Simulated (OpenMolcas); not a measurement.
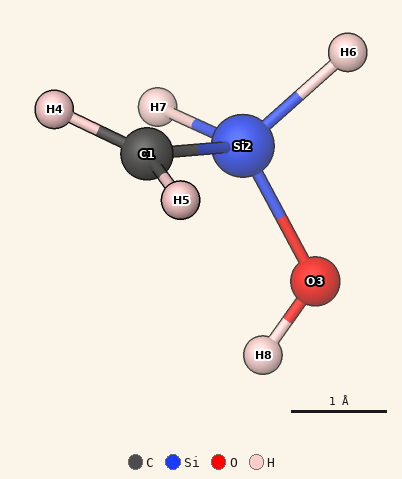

*The input geometry (ball-and-stick view, seen at a tilt; atoms are numbered from 1 in the order of the input).*

Bond lengths as drawn: C–H 1.09 Å, C–Si 1.84 Å, H–O 0.96 Å, H–Si 1.48 to 1.49 Å and O–Si 1.65 Å.

# Single-point calculation of CH$_{5}$OSi (part 1 of 3)

- system: CH$_{5}$OSi, multiplicity 2, SMILES [CH2][SiH2]O
- method: CASSCF/ANO-R1, sfX2C (OpenMolcas 26.06)

The geometry comes from this level: PBE0-D4/def2-TZVP.

The input:
```
&GATEWAY
 Coord=mol.xyz
 Basis=ANO-R0
 Group=NoSym

&SEWARD

&RASSCF
 FileOrb=$CurrDir/step1.RasOrb
 Alter=2
 1 12 16
 1 18 23
 Spin=2
 Nactel=3 0 0
 Inactive=15
 Ras2=3
 OrbListing=Nothing
>>> COPY $Project.RunFile RUNFIL1
>>> COPY $Project.RasOrb INPORB

&GATEWAY
 Coord=mol.xyz
 Basis=ANO-R1
 Group=NoSym
 RICD

&SEWARD
>>> COPY $Project.RunFile RUNFIL2

&EXPBAS

&RASSCF
 FileOrb=$Project.ExpOrb
 Spin=2
 Nactel=3 0 0
 Inactive=15
 Ras2=3
 OrbListing=Nothing
 OrbAppear=Compact
```

File mol.xyz:
```
8

C     -0.861500     0.517800    -0.791400
Si     0.654000    -0.005200     0.111100
O      0.302800    -0.724400     1.554400
H     -0.970800     0.416800    -1.867000
H     -1.703100     0.991500    -0.293300
H      1.495600     1.161100     0.480600
H      1.431000    -0.912300    -0.779800
H     -0.255800    -1.502300     1.529400
```

Machine: 1 thread of Intel Xeon @ 2.50GHz (Skylake/Cascade Lake), 176 GiB of memory available, shared host.

Launch command:
```bash
export MOLCAS_MEM=1860
pymolcas step2.inp > step2.log
```

Log:
```
--- Start Module: gateway ---

                                              &GATEWAY

                       available to each process: 1.9 GB of memory, 1 thread

++    Symmetry information:
      ---------------------

                    Character Table for C1

                             E
                    a        1  x, y, xy, Rz, z, xz, Ry, yz, Rx, I
--

++    Basis set information:
      ----------------------

      Basis set label: C.ANO-R...2S1P.

      Electronic valence basis set:
      ------------------
      Associated Effective Charge   6.000000 au
      Associated Actual Charge      6.000000 au
      Nuclear Model: Finite nucleus - Gaussian distribution
        Gaussian exponent, Xi/bohr**(-2):  6.80775E+08

      Shell  nPrim  nBasis  Cartesian Spherical Contaminant
         s      12       2        X
         p       7       1        X

      Basis set label: SI.ANO-R...3S2P.

      Electronic valence basis set:
      ------------------
      Associated Effective Charge  14.000000 au
      Associated Actual Charge     14.000000 au
      Nuclear Model: Finite nucleus - Gaussian distribution
        Gaussian exponent, Xi/bohr**(-2):  4.34677E+08

      Shell  nPrim  nBasis  Cartesian Spherical Contaminant
         s      16       3        X
         p      11       2        X

      Basis set label: O.ANO-R...2S1P.

      Electronic valence basis set:
      ------------------
      Associated Effective Charge   8.000000 au
      Associated Actual Charge      8.000000 au
      Nuclear Model: Finite nucleus - Gaussian distribution
        Gaussian exponent, Xi/bohr**(-2):  5.86314E+08

      Shell  nPrim  nBasis  Cartesian Spherical Contaminant
         s      13       2        X
         p       8       1        X

      Basis set label: H.ANO-R...1S.

      Electronic valence basis set:
      ------------------
      Associated Effective Charge   1.000000 au
      Associated Actual Charge      1.000000 au
      Nuclear Model: Finite nucleus - Gaussian distribution
        Gaussian exponent, Xi/bohr**(-2):  2.12482E+09

      Shell  nPrim  nBasis  Cartesian Spherical Contaminant
         s       7       1        X
--

++    Molecular structure info:
      -------------------------

                    ************************************************
                    **** Cartesian Coordinates / bohr, angstrom ****
                    ************************************************

     Center  Label                x              y              z                     x              y              z
        1      C1              -1.627999       0.978500      -1.495529             -0.861500       0.517800      -0.791400
        2      SI2              1.235881      -0.009827       0.209949              0.654000      -0.005200       0.111100
        3      O3               0.572209      -1.368918       2.937390              0.302800      -0.724400       1.554400
        4      H4              -1.834546       0.787638      -3.528119             -0.970800       0.416800      -1.867000
        5      H5              -3.218393       1.873663      -0.554257             -1.703100       0.991500      -0.293300
        6      H6               2.826274       2.194161       0.908202              1.495600       1.161100       0.480600
        7      H7               2.704198      -1.723997      -1.473608              1.431000      -0.912300      -0.779800
        8      H8              -0.483392      -2.838936       2.890147             -0.255800      -1.502300       1.529400

                    ***************************************
                    *    InterNuclear Distances / bohr    *
                    ***************************************

               1 C1            2 SI2           3 O3            4 H4            5 H5            6 H6
    1 C1       0.000000
    2 SI2      3.476673        0.000000
    3 O3       5.477414        3.118738        0.000000
    4 H4       2.051953        4.902715        7.228140        0.000000
    5 H5       2.053451        4.896131        6.088891        3.455190        0.000000
    6 H6       5.205412        2.806149        4.679096        6.586539        6.227319        0.000000
    7 H7       5.106065        2.815795        4.912064        5.579384        6.990383        4.586926
    8 H8       5.925968        4.259486        1.810381        7.494784        6.446141        6.341455

               7 H7            8 H8
    7 H7       0.000000
    8 H8       5.517806        0.000000

                    *******************************************
                    *    InterNuclear Distances / angstrom    *
                    *******************************************

               1 C1            2 SI2           3 O3            4 H4            5 H5            6 H6
    1 C1       0.000000
    2 SI2      1.839776        0.000000
    3 O3       2.898523        1.650365        0.000000
    4 H4       1.085847        2.594405        3.824967        0.000000
    5 H5       1.086640        2.590921        3.222102        1.828408        0.000000
    6 H6       2.754585        1.484950        2.476071        3.485446        3.295355        0.000000
    7 H7       2.702013        1.490054        2.599352        2.952483        3.699151        2.427297
    8 H8       3.135887        2.254023        0.958012        3.966069        3.411151        3.355754

               7 H7            8 H8
    7 H7       0.000000
    8 H8       2.919897        0.000000

                    **************************************
                    *    Valence Bond Angles / degree    *
                    **************************************
                          Atom centers                 Phi
                      4 H4       1 C1       5 H5       114.62
                      6 H6       2 SI2      7 H7       109.35
--

            Nuclear Potential Energy            108.93275330 au

--- Stop Module: gateway /rc=_RC_ALL_IS_WELL_ ---

--- Start Module: seward ---

                                              &SEWARD

                       available to each process: 1.9 GB of memory, 1 thread

               SEWARD will generate:
                  Multipole Moment integrals up to order  2
                  Kinetic Energy integrals
                  Nuclear Attraction integrals (finite nuclei - Gaussian type)
                  One-Electron Hamiltonian integrals
                  Velocity integrals
                  Relativistic X2C integrals
                  Orbital angular momentum around (  0.3964  -0.1661   0.5432 )
                  Velocity quadrupole around (  0.3964  -0.1661   0.5432 )
                  Atomic mean-field integrals
                  Two-Electron Repulsion integrals

                   Integrals are discarded if absolute value <: 1.00E-14
                   Integral cutoff threshold is set to       <: 1.00E-16

            Nuclear Potential Energy            108.93275330 au

      Basis set specifications :
      Symmetry species         a
      Basis functions           24

--- Stop Module: seward /rc=_RC_ALL_IS_WELL_ ---
--- Module seward spent 2 seconds ---

--- Start Module: rasscf ---

                                              &RASSCF

                       available to each process: 1.9 GB of memory, 1 thread

      Header of the ONEINT file:
      --------------------------

      OrdInt status: non-squared

      Cartesian coordinates in angstrom:
      -----------------------------------------------------
      No.  Label        X            Y            Z
      -----------------------------------------------------
       1   C1        -0.86150000   0.51780000  -0.79140000
       2   SI2        0.65400000  -0.00520000   0.11110000
       3   O3         0.30280000  -0.72440000   1.55440000
       4   H4        -0.97080000   0.41680000  -1.86700000
       5   H5        -1.70310000   0.99150000  -0.29330000
       6   H6         1.49560000   1.16110000   0.48060000
       7   H7         1.43100000  -0.91230000  -0.77980000
       8   H8        -0.25580000  -1.50230000   1.52940000
      -----------------------------------------------------
      Nuclear repulsion energy =  108.93275330

++    Wave function specifications:
      -----------------------------

      Number of closed shell electrons          30
      Number of electrons in active shells       3
      Max number of holes in RAS1 space          0
      Max nr of electrons in RAS3 space          0
      Number of inactive orbitals               15
      Number of active orbitals                  3
      Number of secondary orbitals               6
      Spin quantum number                      0.5
      State symmetry                             1
--

++    Orbital specifications:
      -----------------------

      Symmetry species                           1
                                                 a
      Frozen orbitals                            0
      Inactive orbitals                         15
      Active orbitals                            3
      RAS1 orbitals                              0
      RAS2 orbitals                              3
      RAS3 orbitals                              0
      Secondary orbitals                         6
      Deleted orbitals                           0
      Number of basis functions                 24
--

++    CI expansion specifications:
      ----------------------------

      Number of CSFs                             8
      Number of determinants                     9
      Number of root(s) required                 1
      Root chosen for geometry opt.              1
      CI root used                               1

      highest root included in the CI            1
      max. size of the explicit Hamiltonian      8
--

++    Optimization specifications:
      ----------------------------

      RASSCF algorithm: Conventional
      Maximum number of macro iterations       200
      Maximum number of SX iterations          100
      Threshold for RASSCF energy            1.000E-08
      Threshold for max MO rotation          1.000E-01
      Threshold for max BLB element          1.000E-04
      Level shift parameter                  5.000E-01
      Make Quasi-Newton update
--

      The MO-coefficients are taken from the file:
      step1.RasOrb
      Title: RASSCF canonical orbitals for CASPT2

      Total molecular charge    0.00

      Molecular orbitals exchanged:
        In symmetry  1 :  12  16
        In symmetry  1 :  18  23

      ************************************************************************************************************************
      *                                            Wave function control section                                             *
      ************************************************************************************************************************

                                         RASSCF iterations: Energy and convergence statistics
                                         ----------------------------------------------------

          iter iter root      energy       change     param      element    value   shift minimum  type update hh:mm:ss
 Nr of preliminary CI iterations:   1
        1   1    5    1  -404.55361089    0.00E+00   3.93E-01*  15  16 1  1.61E-03*  0.23   0.00    SX    NO    0:00:00
        2   1    5    1  -404.55899335   -5.38E-03* -9.79E-02    9  18 1 -2.69E-03*  0.22   0.00    SX    NO    0:00:00
        3   1    5    1  -404.56072925   -1.74E-03* -4.25E-02    9  18 1 -1.22E-03*  0.22   0.00    SX    NO    0:00:00
        4   1    5    1  -404.56100369   -2.74E-04*  1.41E-02   16  23 1  1.05E-03*  0.22   0.00    SX    NO    0:00:00
        5   1    5    1  -404.56105096   -4.73E-05*  1.16E-02   16  23 1  7.04E-04*  0.22   1.87    LS   YES    0:00:00
        6   1    5    1  -404.56106421   -1.33E-05*  1.21E-02   16  23 1  4.17E-04*  0.22   1.06    QN   YES    0:00:00
        7   1    4    1  -404.56107983   -1.56E-05*  1.07E-01*   9  16 1 -3.00E-04*  0.22   2.50    QN   YES    0:00:00
        8   1    6    1  -404.56097999    9.98E-05* -4.06E-02   15  18 1 -4.75E-03*  0.22   0.25    SX   YES    0:00:00
        9   1    6    1  -404.56125263   -2.73E-04* -3.83E-02   15  18 1 -2.97E-03*  0.22   2.05    LS   YES    0:00:00
       10   1    5    1  -404.56135171   -9.91E-05*  1.65E-02   16  23 1 -1.48E-03*  0.22   1.14    QN   YES    0:00:00
       11   1    5    1  -404.56129130    6.04E-05*  1.83E-01*  18  20 1 -1.16E-03*  0.22  -0.50    QN   YES    0:00:00
       12   1    7    1  -404.56191284   -6.22E-04*  1.30E-01*  15  18 1 -8.22E-03*  0.22   1.22    QN   YES    0:00:00
       13   1    7    1  -404.56206846   -1.56E-04*  2.00E-02   16  23 1 -1.21E-02*  0.22   0.77    QN   YES    0:00:00
       14   1    7    1  -404.56250218   -4.34E-04*  9.37E-02   16  23 1 -1.07E-02*  0.22   2.50    QN   YES    0:00:00
       15   1    7    1  -404.56387418   -1.37E-03*  5.74E-02   16  23 1 -7.37E-03*  0.22   1.78    LS   YES    0:00:00
       16   1    7    1  -404.56421981   -3.46E-04* -3.66E-02   16  23 1 -5.47E-03*  0.23   1.32    QN   YES    0:00:00
       17   1    6    1  -404.56437327   -1.53E-04* -1.67E-02   15  18 1 -2.24E-03*  0.23   1.48    LS   YES    0:00:00
       18   1    6    1  -404.56439171   -1.84E-05*  6.34E-03    9  18 1 -1.30E-03*  0.23   1.07    QN   YES    0:00:00
       19   1    6    1  -404.56440545   -1.37E-05*  2.77E-03   15  20 1 -4.80E-04*  0.23   1.44    LS   YES    0:00:00
       20   1    5    1  -404.56440692   -1.47E-06* -2.26E-03   15  18 1 -2.45E-04*  0.23   1.03    QN   YES    0:00:00
       21   1    5    1  -404.56440866   -1.74E-06* -5.51E-03   16  22 1  1.45E-04*  0.23   1.85    QN   YES    0:00:00
       22   1    5    1  -404.56441000   -1.34E-06* -3.48E-03   15  18 1  1.22E-04*  0.23   1.38    QN   YES    0:00:00
       23   1    5    1  -404.56441063   -6.34E-07* -3.21E-03   15  18 1  1.50E-04*  0.23   1.93    LS   YES    0:00:00
       24   1    5    1  -404.56441083   -1.93E-07* -1.34E-03   15  18 1  1.76E-04*  0.23   1.01    QN   YES    0:00:00
       25   1    5    1  -404.56441111   -2.80E-07* -1.08E-03   15  21 1 -9.43E-05   0.23   1.81    LS   YES    0:00:00
       26   1    5    1  -404.56441118   -7.30E-08* -4.92E-04   15  21 1 -4.61E-05   0.23   1.03    QN   YES    0:00:00
       27   1    4    1  -404.56441120   -2.52E-08* -1.73E-04   15  19 1  2.50E-05   0.23   1.30    QN   YES    0:00:00
       28   1    4    1  -404.56441121   -6.65E-09  -8.62E-05   15  19 1  1.23E-05   0.23   1.34    QN   YES    0:00:00
      Convergence after 28 iterations
       29   1    4    1  -404.56441121   -1.15E-09  -8.62E-05   15  19 1  3.96E-06   0.23   1.34    QN   YES    0:00:00

      ************************************************************************************************************************
                                                      Wave function printout:
                       occupation of active orbitals, and spin coupling of open shells (u,d: Spin up or down)
      ************************************************************************************************************************

      Note: transformation to natural orbitals
      has been made, which may change the order of the CSFs.

      printout of CI-coefficients larger than  0.05 for root  1
      energy=    -404.564411
      conf/sym  111     Coeff  Weight
             1  2u0   0.99427 0.98858
             4  udu   0.05149 0.00265
             8  0u2   0.08881 0.00789

      Natural orbitals and occupation numbers for root  1
      sym 1:   1.980688   1.000000   0.019312

      ************************************************************************************************************************
      *                                                    Final results                                                     *
      ************************************************************************************************************************

++    Final optimization conditions:
      ------------------------------

      Average CI energy                            -404.56441121
      RASSCF energy for state  1                   -404.56441121
      Super-CI energy                                -0.00000000
      RASSCF energy change                           -0.00000000
      Max change in MO coefficients              -1.245E-04
      Max non-diagonal density matrix element    -8.622E-05
      Maximum BLB matrix element                  3.965E-06
      (orbital pair  15,  19 in symmetry   1)
      Norm of electronic gradient            1.277E-05
--

      Final state energy(ies):
      ------------------------

::    RASSCF root number  1 Total energy:   -404.56441121
      Von Neumann Entropy (Root   1) =  0.57850

      Mulliken population analysis for root number:  1
      -----------------------------------------------

++    Molecular charges:
      ------------------

      Mulliken charges per centre
      ---------------------------

                C1      SI2     O3      H4      H5      H6      H7      H8
      Total    6.7544 13.3398  8.5418  0.7392  0.7413  1.0970  1.1467  0.6400

      N-E     -0.7544  0.6602 -0.5418  0.2608  0.2587 -0.0970 -0.1467  0.3600

      Total electronic charge=   33.000000

      Total            charge=   -0.000000
--

      Expectation values of various properties for root number:  1
      -----------------------------------------------------------

++    Molecular properties:
      ---------------------
```

The OpenMolcas run behind this (8 atoms in its input) took 14 s of wall time on one thread of Intel Xeon Platinum 8259CL (Skylake/Cascade Lake). The machine was shared with other jobs.
